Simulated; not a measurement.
# Atoms in Al₃GaN₄

Al₃GaN₄, cubic, space group P4̄3m (No. 215), with a = 4.370 Å. Cell and atoms were relaxed with LDA.

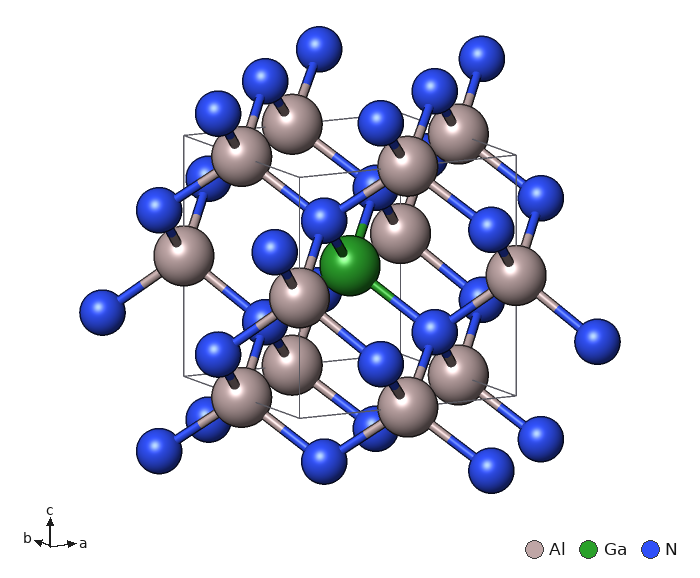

Thin lines mark the conventional cell. Atoms beyond the cell are drawn where they complete the neighbours of those inside.

Each Al has four N neighbours, 1.88 Å away, at the corners of a tetrahedron. Each Ga has four N neighbours, 1.93 Å away, at the corners of a regular tetrahedron. The AlN₄ tetrahedra share corners with one another. No two GaN₄ tetrahedra have an atom in common. Each N is bound to three Al and one Ga. The bonds link all atoms into one three-dimensional net.

The conventional cell holds 1 formula unit in 83.5 Å³, which makes a density of 4.11 g/cm³. This arrangement was built for the calculation; it isn't taken from a measured crystal.

Measured cost: 11 s on 4 threads of Arm Neoverse V1, shared host (cell relaxation, LDA, Al3GaN4, 8 atoms, k-mesh 6×6×6, cutoff 420 eV).
